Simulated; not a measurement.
# Rb2PdAuC6N6: what a guessed cell relaxes into, part 2 of 4

The task: take a trial cell of Rb2PdAuC6N6 to zero force and stress.

DFT PBE, scalar-relativistic, plane waves, PAW. Earlier steps stand in the parts before.

## 4. Rough relaxation on the coarse mesh

input.yaml

```yaml
crystal:
  lattice:
    - [0.0, 5.117, 5.117]
    - [5.117, 0.0, 5.117]
    - [5.117, 5.117, 0.0]
  atoms:
    - { symbol: Rb, position: [0.25, 0.25, 0.25] }
    - { symbol: Rb, position: [0.75, 0.75, 0.75] }
    - { symbol: Pd, position: [0.5, 0.5, 0.5] }
    - { symbol: C, position: [0.81268321, 0.18731679, 0.18731679] }
    - { symbol: C, position: [0.18731679, 0.81268321, 0.18731679] }
    - { symbol: C, position: [0.18731679, 0.18731679, 0.81268321] }
    - { symbol: C, position: [0.18731679, 0.81268321, 0.81268321] }
    - { symbol: C, position: [0.81268321, 0.18731679, 0.81268321] }
    - { symbol: C, position: [0.81268321, 0.81268321, 0.18731679] }
    - { symbol: Au, position: [0.0, 0.0, 0.0] }
    - { symbol: "N", position: [0.69835841, 0.30164159, 0.30164159] }
    - { symbol: "N", position: [0.30164159, 0.69835841, 0.30164159] }
    - { symbol: "N", position: [0.30164159, 0.30164159, 0.69835841] }
    - { symbol: "N", position: [0.30164159, 0.69835841, 0.69835841] }
    - { symbol: "N", position: [0.69835841, 0.30164159, 0.69835841] }
    - { symbol: "N", position: [0.69835841, 0.69835841, 0.30164159] }
basis:
  ecutwfc: 420
kpoints:
  mp_grid: { grid: [4, 4, 4] }
hamiltonian:
  xc: pbe
scf:
  occupations: { method: gaussian, width: 0.1 }
  lower_state_search: "off"
output:
  forces: true
  stress: true
  eigenvalues: true
relax:
  adjacent_minimum: "off"
  f_tol: 0.04
  max_steps: 70
  cell: { stress_tol: 0.4 }
```

Run with:

```
dft run input.yaml --threads 1 --pin off --max-ram 2560MiB --backend cpu --events-out ev --progress --plain --runs-dir out
```

What it wrote:

```text
Warning: RAYON_NUM_THREADS=1 ignored (pool sized by the plan → 1); use --threads N
Engine: dft, x86_64-unknown-linux-gnu
Pseudopotentials: kind: paw
Pseudopotential: Rb, paw, valence charge 9, recommended cutoff 420 eV (normal), Rb.paw
Pseudopotential: Pd, paw, valence charge 18, recommended cutoff 420 eV (normal), Pd.paw
Pseudopotential: C, paw, valence charge 4, recommended cutoff 420 eV (normal), C.paw
Pseudopotential: Au, paw, valence charge 19, recommended cutoff 420 eV (normal), Au.paw
Pseudopotential: N, paw, valence charge 5, recommended cutoff 420 eV (normal), N.paw
Functional definition: PBE
  parameter kappa = 0.804
  parameter beta = 0.06672455060314922
  exchange = pbe_x(kappa = kappa, mu = beta*pi^2/3)
  correlation = pbe_c(beta = beta)
Crystal: 16 atoms, lattice volume = 267.964 Å³
Basis set: ecut = 420 eV, 5209 PW (Γ), exchange–correlation on 100×100×100 points (8 copies of the dense FFT grid, shifted against one another)
Bands: 71, of which v1, the nominal top of the filled ones, is band 55 counted from 1 (54 counted from 0)
Symmetry: 48 space group operations
Space group: Fm-3m (ITA 225), of the structure as read, at distance tolerance 6.4e-5 Å
k-points: 8 of 64
Non-local potential: Rb, projectors of the file, l = 0: 3, l = 1: 2, l = 2: 2
Non-local potential: Pd, projectors of the file, l = 0: 2, l = 1: 2, l = 2: 2, l = 3: 1
Non-local potential: C, projectors of the file, l = 0: 2, l = 1: 2, l = 2: 1
Non-local potential: Au, projectors of the file, l = 0: 3, l = 1: 2, l = 2: 2, l = 3: 1
Non-local potential: N, projectors of the file, l = 0: 2, l = 1: 2, l = 2: 1
PAW form: soft (Blöchl's): semilocal exchange-correlation on the pseudo side does not see the compensation charge
PAW one-centre angular grid: Rb, 110 points (default); XC on 64 Gauss nodes
PAW one-centre angular grid: Pd, 590 points (default); XC on 64 Gauss nodes
PAW one-centre angular grid: C, 110 points (default); XC on 64 Gauss nodes
PAW one-centre angular grid: Au, 590 points (default); XC on 64 Gauss nodes
PAW one-centre angular grid: N, 110 points (default); XC on 64 Gauss nodes
Initial density: superposition of atomic densities (neutral atoms: chi_scale 0, normalization atom), corrected by the library's trained network
Initial wavefunctions: pseudopotential atomic-orbital guess
Functional: x = pbe(κ = 0.804, μ = 0.2195149727645171), c = pbe(β = 0.06672455060314922)
SCF iter   1: F=—  HF=-30452.809271 eV  |F-HF|=—  |Δ(HF+E_count)|=         —  Δρ=4.64e-2  dr2=9.08e0  ethr=1.77e-3  ⟨swp⟩=7.5  Hψ=2555  notcnv=0
preconditioner: auto → LDOS  [metal: Δε(μ)=0.014 eV  Ē_g=12.034 eV  σ=0.100 eV  W_gap=0.08  n_scr=58 (ndim 8)  ℏωp=21.4 eV  f_vac=0.122  D(μ)=9.02/eV (n_scr^D=64)  β→1.0]
SCF iter   2: F=—  HF=-30459.824732 eV  |F-HF|=—  |Δ(HF+E_count)|=    7.02e0  Δρ=1.49e-1  dr2=1.23e2  ethr=1.77e-3  ⟨swp⟩=3.6  Hψ=1264  notcnv=0  defer=57  recentre
SCF iter   3: F=—  HF=-30452.241362 eV  |F-HF|=—  |Δ(HF+E_count)|=    7.58e0  Δρ=3.00e-2  dr2=4.31e0  ethr=1.77e-3  ⟨swp⟩=3.0  Hψ=1261  notcnv=0  defer=29
SCF iter   4: F=—  HF=-30451.875335 eV  |F-HF|=—  |Δ(HF+E_count)|=   3.66e-1  Δρ=4.82e-3  dr2=5.89e-2  ethr=1.77e-3  ⟨swp⟩=2.0  Hψ=771  notcnv=0  defer=43
SCF iter   5: F=—  HF=-30451.872547 eV  |F-HF|=—  |Δ(HF+E_count)|=   2.79e-3  Δρ=4.51e-3  dr2=1.14e-1  ethr=5.40e-5  ⟨swp⟩=2.0  Hψ=822  notcnv=0  defer=44
SCF iter   6: F=—  HF=-30451.868849 eV  |F-HF|=—  |Δ(HF+E_count)|=   3.70e-3  Δρ=1.45e-3  dr2=8.45e-3  ethr=5.40e-5  ⟨swp⟩=1.5  Hψ=526  notcnv=0  defer=44
SCF iter   7: F=—  HF=-30451.868410 eV  |F-HF|=—  |Δ(HF+E_count)|=   4.39e-4  Δρ=1.38e-3  dr2=1.06e-2  ethr=7.75e-6  ⟨swp⟩=1.9  Hψ=547  notcnv=0  defer=44
SCF iter   8: F=—  HF=-30451.867467 eV  |F-HF|=—  |Δ(HF+E_count)|=   9.43e-4  Δρ=6.94e-4  dr2=1.81e-3  ethr=7.75e-6  ⟨swp⟩=1.5  Hψ=526  notcnv=0  defer=44
SCF iter   9: F=—  HF=-30451.867134 eV  |F-HF|=—  |Δ(HF+E_count)|=   3.33e-4  Δρ=2.77e-4  dr2=3.74e-4  ethr=1.66e-6  ⟨swp⟩=2.0  Hψ=830  notcnv=0  defer=44
SCF iter  10: F=—  HF=-30451.867117 eV  |F-HF|=—  |Δ(HF+E_count)|=   1.70e-5  Δρ=1.48e-4  dr2=1.14e-4  ethr=3.43e-7  ⟨swp⟩=2.0  Hψ=572  notcnv=0  defer=44
SCF iter  11: F=—  HF=-30451.867111 eV  |F-HF|=—  |Δ(HF+E_count)|=   5.20e-6  Δρ=4.55e-5  dr2=1.00e-5  ethr=1.04e-7  ⟨swp⟩=1.5  Hψ=527  notcnv=0  defer=44
SCF iter  12: F=—  HF=-30451.866879 eV  |F-HF|=—  |Δ(HF+E_count)|=   2.32e-4  Δρ=6.23e-6  dr2=8.61e-8  ethr=9.17e-11  ⟨swp⟩=12.0  Hψ=3238  notcnv=0
SCF iter  13: F=-30451.866879 eV  HF=-30451.866879 eV  |F-HF|=1.27e-9  |Δ(HF+E_count)|=   4.51e-9  Δρ=1.15e-6  dr2=3.29e-9  ethr=7.90e-11  ⟨swp⟩=2.1  Hψ=1875  notcnv=0
SCF 1 converged in 13 iterations: F = -30451.866879 eV  dr2 = 3.29e-9
relax step   1: F+E_penalty+E_count = -30451.86687916 eV  Δ(F+E_penalty+E_count) = +0.000e0 eV  max|allowed force component| = 4.640e0 eV/Å  Δτ_max = 0.0000 Å  P = +25.479 GPa  Ω = 267.964 Å³  (13 SCF iters, dr2 threshold 1.00e-7 eV, accepted)
[... from here on, the SCF cycles and remarks between the steps are left out ...]
relax step   2: F+E_penalty+E_count = -30457.15794033 eV  Δ(F+E_penalty+E_count) = -5.291e0 eV  max|allowed force component| = 1.500e0 eV/Å  Δτ_max = 0.0602 Å  P = +9.481 GPa  Ω = 309.133 Å³  energy of the carried Pulay correction = -7.815e-2 eV  (9 SCF iters, dr2 threshold 1.60e-6 eV, accepted)
relax step   3: F+E_penalty+E_count = -30458.39755677 eV  Δ(F+E_penalty+E_count) = -1.240e0 eV  max|allowed force component| = 3.220e-1 eV/Å  Δτ_max = 0.0410 Å  P = +2.615 GPa  Ω = 338.434 Å³  energy of the carried Pulay correction = -1.274e-1 eV  (9 SCF iters, dr2 threshold 1.60e-6 eV, accepted)
relax step   4: F+E_penalty+E_count = -30458.53045080 eV  Δ(F+E_penalty+E_count) = -1.329e-1 eV  max|allowed force component| = 1.792e-1 eV/Å  Δτ_max = 0.0216 Å  P = +0.322 GPa  Ω = 350.274 Å³  energy of the carried Pulay correction = -1.459e-1 eV  (9 SCF iters, dr2 threshold 1.60e-6 eV, accepted)
relax step   5: F+E_penalty+E_count = -30458.52409135 eV  Δ(F+E_penalty+E_count) = +6.359e-3 eV  max|allowed force component| = 9.392e-1 eV/Å  Δτ_max = 0.0257 Å  P = +0.663 GPa  Ω = 353.036 Å³  energy of the carried Pulay correction = -1.502e-1 eV  (8 SCF iters, dr2 threshold 1.60e-6 eV, rejected (line search))
relax step   6: F+E_penalty+E_count = -30458.54491316 eV  Δ(F+E_penalty+E_count) = -1.446e-2 eV  max|allowed force component| = 1.085e-1 eV/Å  Δτ_max = 0.0125 Å  P = +0.107 GPa  Ω = 351.770 Å³  energy of the carried Pulay correction = -1.482e-1 eV  (10 SCF iters, accepted)
relax step   7: F+E_penalty+E_count = -30458.55036032 eV  Δ(F+E_penalty+E_count) = -5.447e-3 eV  max|allowed force component| = 1.247e-2 eV/Å  Δτ_max = 0.0135 Å  P = +0.022 GPa  Ω = 351.844 Å³  energy of the carried Pulay correction = -1.484e-1 eV  (8 SCF iters, dr2 threshold 7.35e-7 eV, accepted)
relax step   8: F+E_penalty+E_count = -30459.09031451 eV  Δ(F+E_penalty+E_count) = -5.400e-1 eV  max|allowed force component| = 4.282e-2 eV/Å  Δτ_max = 0.0000 Å  P = +1.780 GPa  Ω = 351.844 Å³  stress off target by 1.78e0 GPa  SCF on the basis re-selected at this cell (its energy is not comparable with the rows above)  (8 SCF iters)
relax step   9: F+E_penalty+E_count = -30459.14666597 eV  Δ(F+E_penalty+E_count) = -5.635e-2 eV  max|allowed force component| = 5.240e-2 eV/Å  Δτ_max = 0.0069 Å  P = +0.502 GPa  Ω = 362.046 Å³  energy of the carried Pulay correction = -1.756e-2 eV  (9 SCF iters, dr2 threshold 1.60e-6 eV, accepted)
relax step  10: F+E_penalty+E_count = -30459.14595254 eV  Δ(F+E_penalty+E_count) = +7.134e-4 eV  max|allowed force component| = 4.546e-3 eV/Å  Δτ_max = 0.0021 Å  P = +0.044 GPa  Ω = 366.601 Å³  energy of the carried Pulay correction = -2.668e-2 eV  (8 SCF iters, dr2 threshold 6.29e-7 eV, accepted)
relax step  11: F+E_penalty+E_count = -30459.17303669 eV  Δ(F+E_penalty+E_count) = -2.708e-2 eV  max|allowed force component| = 6.540e-3 eV/Å  Δτ_max = 0.0000 Å  P = +0.050 GPa  Ω = 366.601 Å³  stress off target by 4.95e-2 GPa  SCF on the basis re-selected at this cell (its energy is not comparable with the rows above)  (6 SCF iters)
basis re-selected at this cell: Δ(F+E_penalty+E_count) = -2.708e-2 eV, ΔP = +0.006 GPa vs the last step (what re-selecting the basis moved, of the pressure what is left beyond the Pulay correction that the steps carried, after the strain that the cell walked since its last selection, with what the two solves' SCF thresholds leave and, on support functions, any second-order correction that the steps lacked; it is no measure of the basis error at this ecutwfc). This SCF's stress stands 4.95e-2 GPa from its target on what of the cell is left free (relax.cell.stress_tol is 4.00e-1 GPa) and its largest allowed force component is 6.54e-3 eV/Å (relax.f_tol is 4.00e-2 eV/Å): within both
SCF converged after 6 iterations
Free energy (F): -30459.173037 eV
Harris-Foulkes:  -30459.173037 eV  (|F-HF|=7.29e-9)
Internal energy: -30459.135236 eV  (E = F + TS)
E sigma→0 (E₀):  -30459.154136 eV
Entropy (-TS):   -0.037801 eV (-2.363 meV/atom)
Fermi energy:    3.748280 eV
--- Per-component energies (eV) ---
  E_band       = -1436.159869
  E_kinetic    = 2765.916684
  E_local      = -13017.377321  (includes V_loc(G=0)·N_el)
  E_nonlocal   = 1094.935257
  E_hartree    = 5088.508112
  E_xc         = -1283.235858
  E_vxc        = -1542.843388  (∫ρ·V_xc dr)
  E_paw        = -20048.642610  (= ΣΔE_a)
  E_vpaw       = -913.804328  (= ΣTr[D̂ρ^β])
  E_aug_tail   = 0.002240  (compensation charges beyond the density's cutoff)
  E_ewald      = -5059.241739
  E_smearing   = -0.037801  (= −TS)
  E_closure    = -0.000000  (closes the sum)
  Σ components = -30459.173037   (vs F -30459.173037, Δ=0.00e0)
--- Forces (eV/Å), atoms counted from 1 ---
  atom   1  Rb    -0.00000000    -0.00000000    -0.00000000
  atom   2  Rb     0.00000000    -0.00000000    -0.00000000
  atom   3  Pd    -0.00000000    -0.00000000     0.00000000
  atom   4  C      0.00654046     0.00000000     0.00000000
  atom   5  C     -0.00000000     0.00654046     0.00000000
  atom   6  C      0.00000000    -0.00000000     0.00654046
  atom   7  C     -0.00654046    -0.00000000    -0.00000000
  atom   8  C     -0.00000000    -0.00654046    -0.00000000
  atom   9  C     -0.00000000    -0.00000000    -0.00654046
  atom  10  Au     0.00000000    -0.00000000    -0.00000000
  atom  11  N     -0.00642597    -0.00000000    -0.00000000
  atom  12  N      0.00000000    -0.00642597    -0.00000000
  atom  13  N     -0.00000000     0.00000000    -0.00642597
  atom  14  N      0.00642597     0.00000000     0.00000000
  atom  15  N      0.00000000     0.00642597     0.00000000
  atom  16  N      0.00000000    -0.00000000     0.00642597
  max |Σ_I F_I| component: 1.22e-17 eV/Å
--- Stress (GPa, compression-positive) ---
        0.049510       0.000000       0.000000
        0.000000       0.049510       0.000000
        0.000000       0.000000       0.049510
  P = ⅓ Tr σ = 0.0495 GPa (0.495 kbar)
--- Band table (eV; the first three rows and the last of 8) ---
  k-point 0: bands = ["-102.4254", "-81.1105", "-53.8617", "-53.8617", "-53.8617", "-46.8395", "-46.8395", "-46.8395", "-24.7462", "-24.7456", "-14.9675", "-14.8375", "-14.8375", "-14.8375", "-14.8115", "-14.8115", "-8.7922", "-8.7922", "-8.7922", "-8.7820", "-8.7820", "-8.7820", "-5.5370", "-4.4155", "-4.4155", "-3.7742", "-3.7742", "-3.7742", "-3.4948", "-2.8534", "-2.8534", "-2.0919", "-2.0919", "-2.0919", "-1.0957", "-1.0957", "-1.0957", "-0.9210", "-0.9210", "-0.9210", "-0.8455", "-0.8455", "-0.8455", "-0.6152", "-0.6152", "-0.6152", "-0.5736", "-0.5736", "-0.5736", "1.3664", "1.3664", "1.3664", "2.8313", "2.8313", "4.2935", "4.2935", "5.4208", "6.4882", "6.4882", "6.4882", "6.6964", "6.6964", "6.6964", "7.3267", "7.4717", "7.4717", "7.4717", "7.7974", "7.7974", "8.6047", "8.6047"]
[... 3 lines left out ...]
--- Relaxed structure (9 steps of the walk, 8 accepted, 2 SCFs on fresh bases) ---
  F+E_penalty+E_count = -30459.17303669 eV   max|allowed force component| = 6.540e-3 eV/Å   (the final SCF, on the basis selected at the relaxed cell)
  cell:  # Å, volume = 366.6014 Å³
    - [-5.0933816458962524e-33, 5.68051912217584, 5.6805191221758395]
    - [5.68051912217584, -6.516901222184432e-33, 5.6805191221758395]
    - [5.68051912217584, 5.68051912217584, -9.872283313735202e-35]
  atoms:
    - { symbol: Rb, position: [0.24999999999999994, 0.24999999999999994, 0.25] }
    - { symbol: Rb, position: [0.7499999999999997, 0.7499999999999997, 0.7500000000000001] }
    - { symbol: Pd, position: [0.4999999999999999, 0.4999999999999999, 0.5] }
    - { symbol: C, position: [0.7978327027784347, 0.20216729722156512, 0.20216729722156523] }
    - { symbol: C, position: [0.20216729722156512, 0.7978327027784347, 0.20216729722156523] }
    - { symbol: C, position: [0.2021672972215651, 0.2021672972215651, 0.7978327027784348] }
    - { symbol: C, position: [0.20216729722156518, 0.7978327027784347, 0.7978327027784348] }
    - { symbol: C, position: [0.7978327027784347, 0.20216729722156518, 0.7978327027784348] }
    - { symbol: C, position: [0.7978327027784345, 0.7978327027784345, 0.20216729722156535] }
    - { symbol: Au, position: [7.283457041076652e-19, -3.787397661359844e-19, 1.4566914082153298e-19] }
    - { symbol: N, position: [0.6943009251582327, 0.30569907484176706, 0.30569907484176717] }
    - { symbol: N, position: [0.30569907484176706, 0.6943009251582327, 0.30569907484176717] }
    - { symbol: N, position: [0.30569907484176706, 0.30569907484176706, 0.6943009251582328] }
    - { symbol: N, position: [0.3056990748417671, 0.6943009251582326, 0.6943009251582327] }
    - { symbol: N, position: [0.6943009251582326, 0.3056990748417671, 0.6943009251582327] }
    - { symbol: N, position: [0.6943009251582326, 0.6943009251582326, 0.3056990748417673] }
```

Wall time 1.7 min (1 thread of Intel Xeon Platinum 8488C (Sapphire Rapids), shared host); peak memory 0.75 GiB.

Relaxation path:

| step | energy from step 1 (eV/cell) | largest force component (eV/Å) | pressure (GPa) | volume (Å³) |
| --- | --- | --- | --- | --- |
| 1 | 0.0000 | 4.6397 | 25.48 | 267.96 |
| 2 | -5.2911 | 1.5004 | 9.48 | 309.13 |
| 3 | -6.5307 | 0.3220 | 2.61 | 338.43 |
| 4 | -6.6636 | 0.1792 | 0.32 | 350.27 |
| 5 | -6.6572 | 0.9392 | 0.66 | 353.04 |
| 6 | -6.6780 | 0.1085 | 0.11 | 351.77 |
| 7 | -6.6835 | 0.0125 | 0.02 | 351.84 |
| 8 | -7.2234 | 0.0428 | 1.78 | 351.84 |
| 9 | -7.2798 | 0.0524 | 0.50 | 362.05 |
| 10 | -7.2791 | 0.0045 | 0.04 | 366.60 |
| 11 | -7.3062 | 0.0065 | 0.05 | 366.60 |

Step 1 is the start. Steps 8, 11 each repeat the geometry before them on a plane-wave basis chosen anew, so the energy can jump there without any move. Step 5 was tried and not accepted.

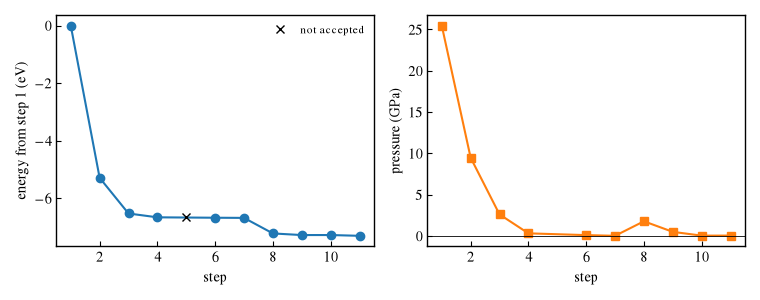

Energy and pressure along the relaxation.

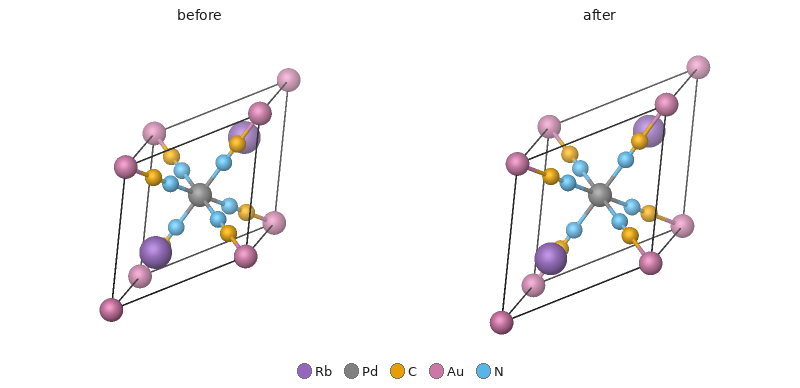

The structure before (left) and after (right) the relaxation, drawn at the same scale.

|  | before | after | change |
| --- | --- | --- | --- |
| a (Å) | 7.237 | 8.033 | +11.0 % |
| b (Å) | 7.237 | 8.033 | +11.0 % |
| c (Å) | 7.237 | 8.033 | +11.0 % |
| volume (Å³/atom) | 16.75 | 22.91 | +36.8 % |
| shortest distance (Å) | 1.170 | 1.176 | +0.5 % |
| space group (0.01 Å) | Fm-3m | Fm-3m | same |

Forces and stress were held to the start's 48 operations: a distortion of lower symmetry was not tested.

(Part 2 of 4 ends here.)
